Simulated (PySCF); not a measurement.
# C₃H₆O₂: electronic structure in real space, part 2 of 3

Aim: take C₃H₆O₂ and analyse its density (charges, bond critical points, surface potential), pull one bond apart with RHF, UHF and CASSCF and probe its ring current by NICS.

PySCF 2.14.0; Gaussian basis, gas phase.

### Step 3. Analysis of result.npz

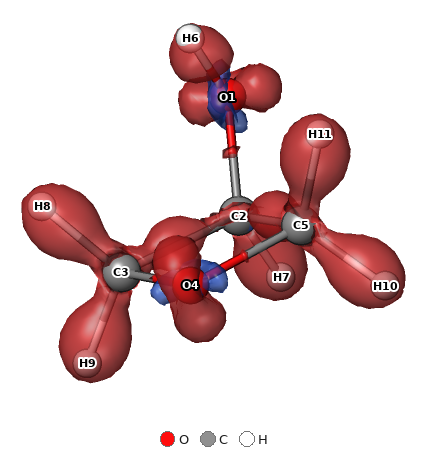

Deformation density (molecule less spherical, spin-averaged free atoms at the same positions), surfaces at ±0.3 e/Å³; red: gain, blue: loss.

**Describe the bonding that the map shows.**

O1–H6: +0.81 e/Å³ at the bond critical point (bond length 0.97 Å). C2–H7: +0.73 e/Å³ at the bond critical point (bond length 1.09 Å). C3–H9 and C5–H10: +0.71 e/Å³ at the bond critical point (bond length 1.09 Å). C5–H11 and C3–H8: +0.69 e/Å³ at the bond critical point (bond length 1.09 Å). C2–C5 and C2–C3: +0.48 e/Å³ at the bond critical point (bond length 1.54 Å). O4–C5 and C3–O4: +0.13 e/Å³ at the bond critical point (bond length 1.43 Å). O1–C2: +0.11 e/Å³ at the bond critical point (bond length 1.39 Å). In all, 2.4 electrons are displaced relative to the promolecule. A small or negative value marks a very polar bond or one between electron-rich atoms, whose free-atom densities already overlap strongly.

**Where do the Hirshfeld charges lie?**

The highest Hirshfeld charge is on H6 (+0.15 e), the lowest on O1 (−0.22 e).

```json
{"atom": "O1", "charge (e)": "−0.22"}
{"atom": "C2", "charge (e)": "+0.03"}
{"atom": "C3", "charge (e)": "0.00"}
{"atom": "O4", "charge (e)": "−0.18"}
{"atom": "C5", "charge (e)": "0.00"}
{"atom": "H6", "charge (e)": "+0.15"}
{"atom": "H7", "charge (e)": "+0.05"}
{"atom": "H8", "charge (e)": "+0.04"}
{"atom": "H9", "charge (e)": "+0.04"}
{"atom": "H10", "charge (e)": "+0.04"}
{"atom": "H11", "charge (e)": "+0.04"}
```

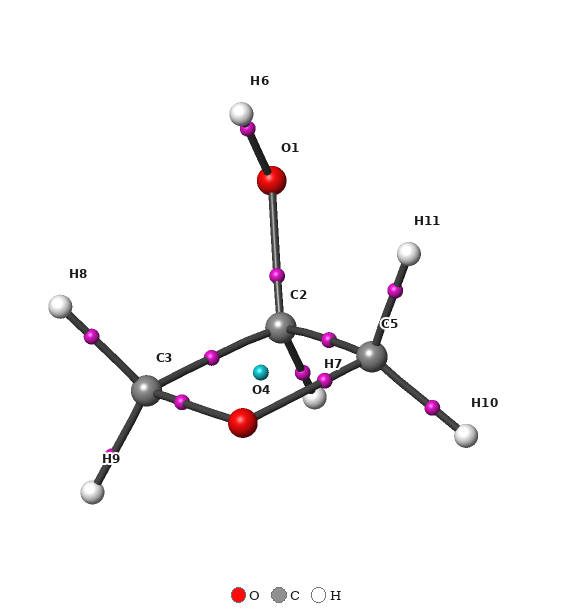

Molecular graph of the electron density (QTAIM): bond paths, bond critical points (magenta), ring points (cyan, if any); weak paths are dashed.

**How many critical points of each kind are there, and does the count close?**

11 nuclei, 11 bond, 1 ring and 0 cage critical points: 11 − 11 + 1 − 0 = 1, as the Poincaré–Hopf relation requires.

**What does the calculation give at each kind of bond critical point?**

| bond | length (Å) | ρ (a.u.) | ∇²ρ (a.u.) | ε | H (a.u.) |
| --- | --- | --- | --- | --- | --- |
| O1–H6 | 0.966 | 0.363 | −2.42 | 0.03 | −0.681 |
| C2–H7 | 1.090 | 0.282 | −0.96 | 0.03 | −0.277 |
| C3–H9 (×2) | 1.092 | 0.279 | −0.94 | 0.04 | −0.272 |
| C5–H11 (×2) | 1.095 | 0.276 | −0.91 | 0.04 | −0.267 |
| O1–C2 | 1.389 | 0.270 | −0.44 | 0.01 | −0.367 |
| O4–C5 (×2) | 1.430 | 0.257 | −0.54 | 0.03 | −0.326 |
| C2–C5 (×2) | 1.540 | 0.243 | −0.53 | 0.04 | −0.192 |

**What kind of interaction is O4–C5?**

Shared-shell (covalent): ρ = 0.257, ∇²ρ = −0.54, H = −0.326 a.u.

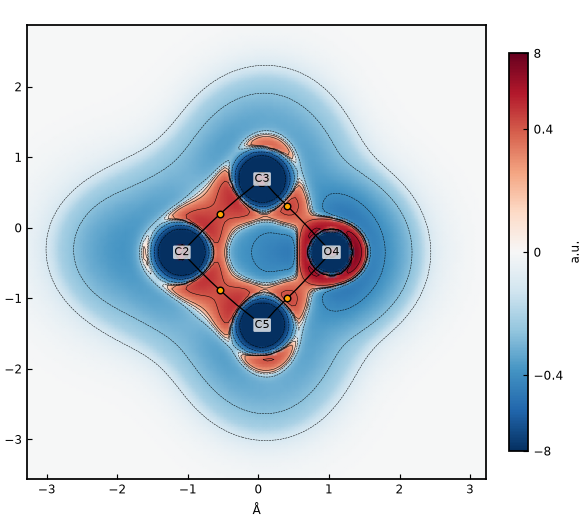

Negative Laplacian of the density (−∇²ρ) in the plane of C2, C3, O4 and C5 (red positive, blue negative, colour scale in a.u., logarithmic beyond ±0.04), with bond paths and bond critical points (dots).

**At which bond critical points in this plane is charge locally concentrated, and at which depleted?**

Concentrated (∇²ρ < 0): O4–C5 and C3–O4 (−0.54 a.u.); C2–C5 and C2–C3 (−0.53 a.u.). At none is it depleted.

**Where along O4–C5 does the critical point lie?**

0.91 Å from O4 and 0.52 Å from C5.

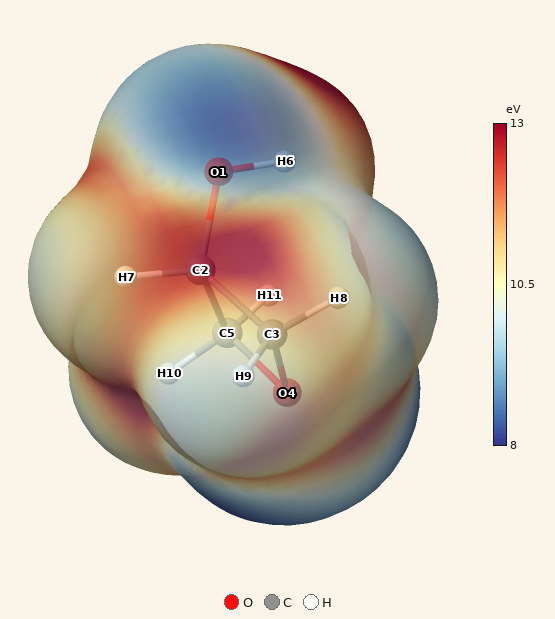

Average local ionisation energy on the surface of electron density 0.001 a.u.

**Locate the minima of the map.**

The lowest local ionisation energy is 8.2 eV, 1.9 Å from O4. Further minima include 8.2 eV, 1.9 Å from O4; 8.2 eV, 1.9 Å from O1, and at symmetry-equivalent points; 9.6 eV, 1.4 Å from H8, and at symmetry-equivalent points. For comparison, the highest occupied orbital lies at −6.0 eV.

**What volume does the surface enclose, and what is the dipole moment?**

About 99 Å³; the dipole moment is 0.4 D.

### Step 4. Stretching a bond (6-31g*)

The input, input.py:

```python
import numpy as np
from pyscf import gto, scf, mcscf

mol = gto.M(atom='''
O      1.77609    -0.00072     0.18214
C      0.54690    -0.00088    -0.46571
C     -0.50658     1.03686    -0.03430
O     -1.44917     0.00067     0.25252
C     -0.50786    -1.03657    -0.03320
H      1.63514     0.00521     1.13740
H      0.76898    -0.00207    -1.53324
H     -0.23916     1.60428     0.86363
H     -0.86586     1.71958    -0.80649
H     -0.86799    -1.71966    -0.80467
H     -0.24115    -1.60337     0.86533
''', basis='6-31g*', charge=0, spin=0, verbose=4)
# stretch the bond between atoms 3 and 9, from long to short, fragments rigid
a, b, move = 2, 8, [8]
xyz = mol.atom_coords(unit='Angstrom')
u = xyz[b] - xyz[a]
r0 = np.linalg.norm(u)
rows, last, dm_u = [], None, None
for r in [3.0, 2.35, 1.93, 1.66, 1.44, 1.28, 1.18, 1.07, 0.98]:
    new = xyz.copy()
    new[move] += u / r0 * (r - r0)
    m = mol.set_geom_(new, unit='Angstrom', inplace=False)
    rhf = scf.RHF(m).density_fit(auxbasis='def2-universal-jkfit').run()
    uhf = scf.UHF(m).density_fit(auxbasis='def2-universal-jkfit').newton()
    if dm_u is None:
        c = rhf.mo_coeff
        h = m.nelectron // 2 - 1
        ca, cb = c.copy(), c.copy()
        ca[:, h], cb[:, h] = (c[:, h] + c[:, h + 1]) / 2**.5, (c[:, h] - c[:, h + 1]) / 2**.5
        dm_u = np.array([x[:, :h + 1] @ x[:, :h + 1].T for x in (ca, cb)])
    uhf.kernel(dm0=dm_u)
    for _ in range(3):
        c, _, stable, _ = uhf.stability(return_status=True)
        if stable:
            break
        uhf.kernel(c, uhf.mo_occ)
    dm_u = uhf.make_rdm1()
    mc = mcscf.CASSCF(rhf, 2, 2)
    mc.natorb = True
    mc.fix_spin_(ss=0)
    guess = mcscf.addons.make_natural_orbitals(uhf)[1] if last is None else mcscf.project_init_guess(mc, last.mo_coeff, last.mol)
    mc.kernel(guess)
    last = mc
    act = slice(mc.ncore, mc.ncore + mc.ncas)
    print('r %.3f  RHF %.6f  UHF %.6f  <S^2> %.3f  CASSCF %.6f  occupations' % (r, rhf.e_tot, uhf.e_tot, uhf.spin_square()[0], mc.e_tot), mc.mo_occ[act].round(4))
    rows.append((new, rhf.e_tot, uhf.e_tot, uhf.spin_square()[0], mc.e_tot, mc.mo_occ[act], mc.mo_coeff[:, act], dm_u[0] - dm_u[1], rhf.converged and uhf.converged and mc.converged))
    np.savez('result.npz', **{k: [row[i] for row in rows] for i, k in enumerate('xyz rhf uhf s2 cas occ c spin ok'.split())})
```

Launch:

```sh
$ OMP_NUM_THREADS=1 python input.py
```

The log of the run:

```text
[ENV] PYSCF_TMPDIR <dir>
[ENV] PYSCF_MAX_MEMORY 1375
[INPUT] verbose = 4
[INPUT] num. atoms = 11
[INPUT] num. electrons = 40
[INPUT] charge = 0
[INPUT] spin (= nelec alpha-beta = 2S) = 0
[INPUT] symmetry False subgroup None
[INPUT] Mole.unit = angstrom
[INPUT] Symbol           X                Y                Z      unit          X                Y                Z       unit  Magmom
[INPUT]  1 O      1.776090000000  -0.000720000000   0.182140000000 AA    3.356323672579  -0.001360602810   0.344194716328 Bohr   0.0
[INPUT]  2 C      0.546900000000  -0.000880000000  -0.465710000000 AA    1.033491217525  -0.001662958990  -0.880064353471 Bohr   0.0
[INPUT]  3 C     -0.506580000000   1.036860000000  -0.034300000000 AA   -0.957297460182   1.959381429517  -0.064817606073 Bohr   0.0
[INPUT]  4 O     -1.449170000000   0.000670000000   0.252520000000 AA   -2.738534407936   0.001266116503   0.477193640975 Bohr   0.0
[INPUT]  5 C     -0.507860000000  -1.036570000000  -0.033200000000 AA   -0.959716309622  -1.958833408940  -0.062738907336 Bohr   0.0
[INPUT]  6 H      1.635140000000   0.005210000000   1.137400000000 AA    3.089966775321   0.009845473109   2.149374494080 Bohr   0.0
[INPUT]  7 H      0.768980000000  -0.002070000000  -1.533240000000 AA    1.453161595268  -0.003911733078  -2.897403683228 Bohr   0.0
[INPUT]  8 H     -0.239160000000   1.604280000000   0.863630000000 AA   -0.451946899951   3.031649827117   1.632024172958 Bohr   0.0
[INPUT]  9 H     -0.865860000000   1.719580000000  -0.806490000000 AA   -1.636238262216   3.249535249280  -1.524045222200 Bohr   0.0
[INPUT] 10 H     -0.867990000000  -1.719660000000  -0.804670000000 AA   -1.640263378861  -3.249686427370  -1.520605920654 Bohr   0.0
[INPUT] 11 H     -0.241150000000  -1.603370000000   0.865330000000 AA   -0.455707454939  -3.029930176344   1.635236707370 Bohr   0.0

nuclear repulsion = 187.93642470904
number of shells = 42
number of NR pGTOs = 159
number of NR cGTOs = 82
basis = 6-31g*
ecp = {}
New geometry
   1 O      1.776090000000  -0.000720000000   0.182140000000 AA    3.356323672579  -0.001360602810   0.344194716328 Bohr
   2 C      0.546900000000  -0.000880000000  -0.465710000000 AA    1.033491217525  -0.001662958990  -0.880064353471 Bohr
   3 C     -0.506580000000   1.036860000000  -0.034300000000 AA   -0.957297460182   1.959381429517  -0.064817606073 Bohr
   4 O     -1.449170000000   0.000670000000   0.252520000000 AA   -2.738534407936   0.001266116503   0.477193640975 Bohr
   5 C     -0.507860000000  -1.036570000000  -0.033200000000 AA   -0.959716309622  -1.958833408940  -0.062738907336 Bohr
   6 H      1.635140000000   0.005210000000   1.137400000000 AA    3.089966775321   0.009845473109   2.149374494080 Bohr
   7 H      0.768980000000  -0.002070000000  -1.533240000000 AA    1.453161595268  -0.003911733078  -2.897403683228 Bohr
   8 H     -0.239160000000   1.604280000000   0.863630000000 AA   -0.451946899951   3.031649827117   1.632024172958 Bohr
   9 H     -1.494026214758   2.913249667500  -2.156589280154 AA   -2.823300368813   5.505244004056  -4.075363102665 Bohr
  10 H     -0.867990000000  -1.719660000000  -0.804670000000 AA   -1.640263378861  -3.249686427370  -1.520605920654 Bohr
  11 H     -0.241150000000  -1.603370000000   0.865330000000 AA   -0.455707454939  -3.029930176344   1.635236707370 Bohr

******** <class 'pyscf.df.df_jk.DFRHF'> ********
method = DFRHF
initial guess = minao
damping factor = 0
level_shift factor = 0
DIIS = <class 'pyscf.scf.diis.CDIIS'>
diis_start_cycle = 1
diis_space = 8
diis_damp = 0
SCF conv_tol = 1e-09
SCF conv_tol_grad = None
SCF max_cycles = 50
direct_scf = False
Set gradient conv threshold to 3.16228e-05
Initial guess from minao.
******** <class 'pyscf.df.df.DF'> ********
auxbasis = def2-universal-jkfit
init E= -267.372914225653
[... the frontier-level lines of each cycle are left out ...]
cycle= 1 E= -266.261160056352  delta_E= 1.11  |g|= 0.854  |ddm|= 2.95
cycle= 2 E= -266.266358010734  delta_E= -0.0052  |g|= 0.844  |ddm|= 1.62
cycle= 3 E= -266.481077584562  delta_E= -0.215  |g|= 0.163  |ddm|= 1.01
cycle= 4 E= -266.489479510757  delta_E= -0.0084  |g|= 0.0584  |ddm|= 0.224
cycle= 5 E= -266.490663356191  delta_E= -0.00118  |g|= 0.0129  |ddm|= 0.0715
cycle= 6 E= -266.490759857619  delta_E= -9.65e-05  |g|= 0.00592  |ddm|= 0.0236
cycle= 7 E= -266.490779227579  delta_E= -1.94e-05  |g|= 0.00195  |ddm|= 0.01
cycle= 8 E= -266.490782614893  delta_E= -3.39e-06  |g|= 0.000579  |ddm|= 0.0049
cycle= 9 E= -266.490782863293  delta_E= -2.48e-07  |g|= 0.00023  |ddm|= 0.00108
cycle= 10 E= -266.490782909224  delta_E= -4.59e-08  |g|= 6.77e-05  |ddm|= 0.00051
cycle= 11 E= -266.49078291432  delta_E= -5.1e-09  |g|= 2.16e-05  |ddm|= 0.000194
cycle= 12 E= -266.49078291488  delta_E= -5.6e-10  |g|= 7.59e-06  |ddm|= 6.59e-05
Extra cycle  E= -266.490782914929  delta_E= -4.94e-11  |g|= 4.04e-06  |ddm|= 1.37e-05
converged SCF energy = -266.490782914929

******** <class 'pyscf.soscf.newton_ah.SecondOrderDFUHF'> ********
method = SecondOrderDFUHF
initial guess = minao
damping factor = 0
level_shift factor = 0
DIIS = <class 'pyscf.scf.diis.CDIIS'>
diis_start_cycle = 1
diis_space = 8
diis_damp = 0
SCF conv_tol = 1e-09
SCF conv_tol_grad = None
SCF max_cycles = 50
direct_scf = False
number electrons alpha = 20  beta = 20
******** <class 'pyscf.df.df_jk.DFUHF'> Newton solver flags ********
SCF tol = 1e-09
conv_tol_grad = None
max. SCF cycles = 50
direct_scf = False
max_cycle_inner = 12
max_stepsize = 0.05
ah_start_tol = 1e+09
ah_level_shift = 0
ah_conv_tol = 1e-12
ah_lindep = 1e-14
ah_start_cycle = 1
ah_max_cycle = 40
ah_grad_trust_region = 2.5
kf_interval = 4
kf_trust_region = 5
canonicalization = True
Set conv_tol_grad to 3.16228e-05
******** <class 'pyscf.df.df.DF'> ********
auxbasis = def2-universal-jkfit
Initial guess E= -266.61271609755  |g|= 0.0724259
macro= 0  E= -266.620367875412  delta_E= -0.00765178  |g|= 2.07484e-05  5 KF 18 JK
macro= 1  E= -266.620367875419  delta_E= -6.99174e-12  |g|= 9.53532e-06  1 KF 2 JK
Canonicalize SCF orbitals
macro X = 2  E=-266.620367875419  |g|= 9.53532e-06  total 7 KF 23 JK
converged SCF energy = -266.620367875419  <S^2> = 0.99009198  2S+1 = 2.2271883
uhf_internal: lowest eigs of H = [0.40403193 0.48849447 0.53080283]
<class 'pyscf.soscf.newton_ah.SecondOrderDFUHF'> wavefunction is stable in the internal stability analysis

******** <class 'pyscf.mcscf.df.DFCASSCF'> ********
CAS (1e+1e, 2o), ncore = 19, nvir = 61
max_cycle_macro = 50
max_cycle_micro = 4
conv_tol = 1e-07
conv_tol_grad = None
orbital rotation max_stepsize = 0.02
orbital rotation threshold for CI restart = 0.01
augmented hessian ah_max_cycle = 30
augmented hessian ah_conv_tol = 1e-12
augmented hessian ah_linear dependence = 1e-14
augmented hessian ah_level shift = 1e-08
augmented hessian ah_start_tol = 2.5
augmented hessian ah_start_cycle = 3
augmented hessian ah_grad_trust_region = 3
kf_trust_region = 3
kf_interval = 4
...
SCF tol = 1e-09
conv_tol_grad = None
max. SCF cycles = 50
direct_scf = False
max_cycle_inner = 12
max_stepsize = 0.05
ah_start_tol = 1e+09
ah_level_shift = 0
ah_conv_tol = 1e-12
ah_lindep = 1e-14
ah_start_cycle = 1
ah_max_cycle = 40
ah_grad_trust_region = 2.5
kf_interval = 4
kf_trust_region = 5
canonicalization = True
Set conv_tol_grad to 3.16228e-05
******** <class 'pyscf.df.df.DF'> ********
auxbasis = def2-universal-jkfit
Initial guess E= -266.748418670941  |g|= 0.017181
macro= 0  E= -266.748629331708  delta_E= -0.000210661  |g|= 1.41127e-05  3 KF 10 JK
macro= 1  E= -266.748629331707  delta_E= 1.36424e-12  |g|= 4.17962e-06  1 KF 2 JK
Canonicalize SCF orbitals
macro X = 2  E=-266.748629331707  |g|= 4.17962e-06  total 5 KF 15 JK
converged SCF energy = -266.748629331707  <S^2> = -2.1316282e-14  2S+1 = 1
uhf_internal: lowest eigs of H = [0.72021456 0.72285995 0.77703307]
<class 'pyscf.soscf.newton_ah.SecondOrderDFUHF'> wavefunction is stable in the internal stability analysis

******** <class 'pyscf.mcscf.df.DFCASSCF'> ********
CAS (1e+1e, 2o), ncore = 19, nvir = 61
max_cycle_macro = 50
max_cycle_micro = 4
conv_tol = 1e-07
conv_tol_grad = None
orbital rotation max_stepsize = 0.02
orbital rotation threshold for CI restart = 0.01
augmented hessian ah_max_cycle = 30
augmented hessian ah_conv_tol = 1e-12
augmented hessian ah_linear dependence = 1e-14
augmented hessian ah_level shift = 1e-08
augmented hessian ah_start_tol = 2.5
augmented hessian ah_start_cycle = 3
augmented hessian ah_grad_trust_region = 3
kf_trust_region = 3
kf_interval = 4
ci_response_space = 4
ci_grad_trust_region = 3
with_dep4 0
natorb = True
canonicalization = True
sorting_mo_energy = False
ao2mo_level = 2
internal_rotation = False
******** <class 'pyscf.fci.addons.SpinPenaltyFCISolver'> ********
max. cycles = 50
conv_tol = 1e-08
davidson only = True
linear dependence = 1e-12
level shift = 0.001
max iter space = 12
nroots = 1
pspace_size = 400
spin = None
DFCASCI/DFCASSCF: density fitting for JK matrix and 2e integral transformation
CASCI E = -266.743622796360  S^2 = 0.0000000
Set conv_tol_grad to 0.000316228
macro iter   1 ( 18 JK    4 micro), CASSCF E = -266.761737225977  dE = -1.81144296e-02  S^2 = 0.0000000
               |grad[o]|=0.509  |grad[c]|=0.0164  |ddm|=0.0298  |maxRot[o]|=0.0459
macro iter   2 ( 12 JK    4 micro), CASSCF E = -266.762124736636  dE = -3.87510659e-04  S^2 = 0.0000000
               |grad[o]|=0.0482  |grad[c]|=0.000902  |ddm|=0.00102  |maxRot[o]|=0.056
macro iter   3 (  6 JK    2 micro), CASSCF E = -266.762124981553  dE = -2.44917373e-07  S^2 = 0.0000000
               |grad[o]|=0.000502  |grad[c]|=6.72e-05  |ddm|=0.000256  |maxRot[o]|=0.000866
macro iter   4 (  3 JK    1 micro), CASSCF E = -266.762124982717  dE = -1.16341425e-09  S^2 = 0.0000000
               |grad[o]|=4.72e-05  |grad[c]|=1.41e-05  |ddm|=1.9e-05  |maxRot[o]|=4.99e-05
1-step CASSCF converged in   4 macro ( 39 JK  11 micro) steps
CASSCF canonicalization
Natural occ [1.98831254 0.01168746]
Natural orbital (expansion on meta-Lowdin AOs) in CAS space
               #1        #2
0 O 1s           0.00001   0.00000
0 O 2s           0.01367   0.00442
0 O 3s           0.00038  -0.00328
0 O 2px         -0.02903  -0.02012
0 O 2py          0.01443   0.01237
0 O 2pz          0.00077   0.00006
0 O 3px         -0.00344  -0.00389
0 O 3py          0.00609   0.00731
0 O 3pz          0.00019  -0.00031
0 O 3dxy         0.00045  -0.00290
0 O 3dyz         0.00033   0.00093
0 O 3dz^2        0.00028  -0.00010
0 O 3dxz        -0.00058  -0.00150
0 O 3dx2-y2      0.00052   0.00065
1 C 1s          -0.00007   0.00004
1 C 2s          -0.02250   0.00494
1 C 3s          -0.00416   0.00516
1 C 2px         -0.00592  -0.00714
1 C 2py         -0.03544  -0.01809
1 C 2pz         -0.01062   0.01080
1 C 3px          0.00023  -0.00450
1 C 3py         -0.00996   0.00504
1 C 3pz          0.01125   0.02933
1 C 3dxy         0.00207   0.00804
1 C 3dyz        -0.00234   0.00487
1 C 3dz^2       -0.00131   0.00785
1 C 3dxz         0.00399  -0.00393
1 C 3dx2-y2      0.00089   0.00259
2 C 1s           0.00556  -0.00081
2 C 2s           0.33322   0.39944
2 C 3s          -0.03209  -0.04600
2 C 2px         -0.23855  -0.18371
2 C 2py          0.39216   0.29600
2 C 2pz         -0.47296  -0.35850
2 C 3px          0.02158   0.03798
2 C 3py         -0.03471  -0.06560
2 C 3pz          0.03961   0.08183
2 C 3dxy        -0.01836  -0.04733
2 C 3dyz        -0.03618  -0.09748
2 C 3dz^2        0.01655   0.03885
2 C 3dxz         0.01838   0.05398
2 C 3dx2-y2     -0.01334  -0.02469
3 O 1s          -0.00017   0.00000
3 O 2s          -0.02957  -0.00840
3 O 3s          -0.00746  -0.00105
3 O 2px          0.02173   0.01564
3 O 2py         -0.03569  -0.03201
3 O 2pz          0.06190   0.05883
3 O 3px          0.01385   0.01385
3 O 3py         -0.01175  -0.00727
3 O 3pz          0.02455   0.02547
3 O 3dxy        -0.00083  -0.00482
3 O 3dyz        -0.00015   0.01284
3 O 3dz^2       -0.00152   0.00028
3 O 3dxz         0.00244   0.01778
3 O 3dx2-y2     -0.00051   0.01492
4 C 1s          -0.00003  -0.00003
4 C 2s           0.02670   0.02282
4 C 3s           0.00196   0.00760
4 C 2px          0.00285   0.00300
4 C 2py          0.02218   0.02812
4 C 2pz          0.00945   0.00879
4 C 3px          0.00404   0.00403
4 C 3py          0.00453   0.01391
4 C 3pz          0.00841   0.01353
4 C 3dxy        -0.00034   0.00050
4 C 3dyz         0.00180   0.00363
4 C 3dz^2        0.00320   0.00060
4 C 3dxz        -0.00332  -0.00199
4 C 3dx2-y2      0.00330  -0.00244
5 H 1s          -0.00555   0.00188
5 H 2s          -0.00096   0.00805
6 H 1s          -0.02988  -0.01553
6 H 2s          -0.00488   0.00797
7 H 1s          -0.04259  -0.00018
7 H 2s          -0.01249   0.02006
8 H 1s           0.65229  -0.73106
8 H 2s          -0.08293   0.11548
9 H 1s          -0.00688  -0.00287
9 H 2s          -0.00080   0.00210
10 H 1s         -0.01161  -0.00848
10 H 2s         -0.00397   0.00085
<CAS-nat-orb|mo-hf>  20     11       0.50446302
<CAS-nat-orb|mo-hf>  20     15      -0.45195180
<CAS-nat-orb|mo-hf>  21     47      -0.57651130
CASSCF energy = -266.762124982717
CASCI E = -266.762124982717  E(CI) = -2.14037847282475  S^2 = 0.0000000
r 0.980  RHF -266.748629  UHF -266.748629  <S^2> -0.000  CASSCF -266.762125  occupations [1.9883 0.0117]
```

Run time: 3.9 min. Hardware: 1 thread of Arm Neoverse V2, shared host; peak memory 0.4 GiB.

### Step 5. Analysis of result.npz

Energies in eV, each from its own lowest point:

| C3–H9 (Å) | RHF | UHF | CASSCF | ⟨S²⟩ (UHF) | unpaired electrons (CASSCF) |
| --- | --- | --- | --- | --- | --- |
| 3.00 | 7.25 | 3.72 | 4.15 | 0.99 | 1.70 |
| 2.35 | 5.39 | 3.61 | 3.67 | 0.89 | 0.79 |
| 1.93 | 3.71 | 3.22 | 2.76 | 0.59 | 0.22 |
| 1.66 | 2.41 | 2.40 | 1.84 | 0.07 | 0.07 |
| 1.44 | 1.26 | 1.26 | 0.95 | 0.00 | 0.02 |
| 1.28 | 0.50 | 0.50 | 0.33 | 0.00 | 0.01 |
| 1.18 | 0.14 | 0.14 | 0.06 | 0.00 | 0.00 |
| 1.07 | 0.00 | 0.00 | 0.00 | 0.00 | 0.00 |
| 0.98 | 0.23 | 0.23 | 0.30 | 0.00 | 0.00 |

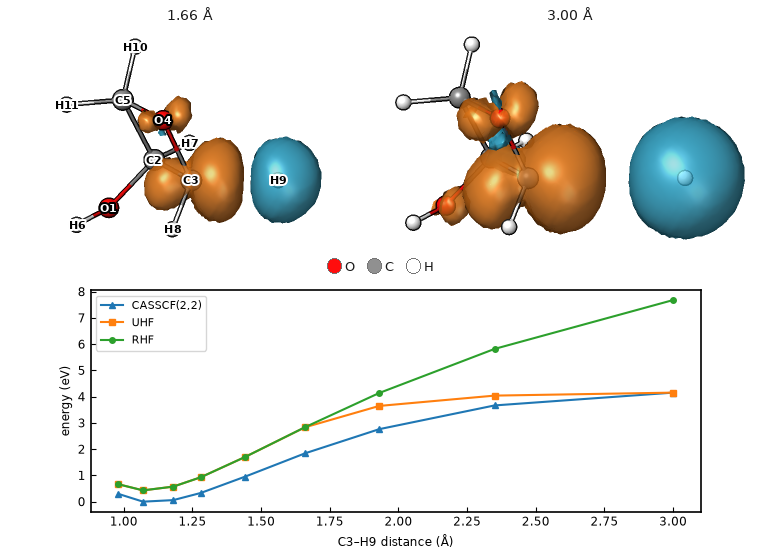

Rigid stretch of the C3–H9 bond. Broken-symmetry UHF spin density at ±0.03 e/Å³ (light blue: α, orange: β). Below: energies along the scan.

**How does the broken-symmetry solution share the spin, and how far is it from a pure singlet?**

At 3.00 Å excess α spin lies mostly on H9 and excess β on C3; the two could be swapped at no cost. ⟨S²⟩ is 0.07 at 1.66 Å and 0.99 at 3.00 Å, against 0 for a pure singlet and 1 for an equal mix of singlet and triplet.

**Where does the UHF solution part from RHF?**

Between 1.44 Å (⟨S²⟩ = 0, the two coincide) and 1.66 Å (⟨S²⟩ = 0.07); at 3.00 Å ⟨S²⟩ is 0.99 and UHF lies 3.5 eV below RHF.

**How much energy does the stretch cost?**

By CASSCF, 4.2 eV from the lowest point of the scan (1.07 Å) to 3.00 Å; RHF gives 7.3 eV from its own lowest point. The fragments aren't relaxed and dynamic correlation is missing, so this isn't a bond dissociation energy.

[end of part 2 of 3]
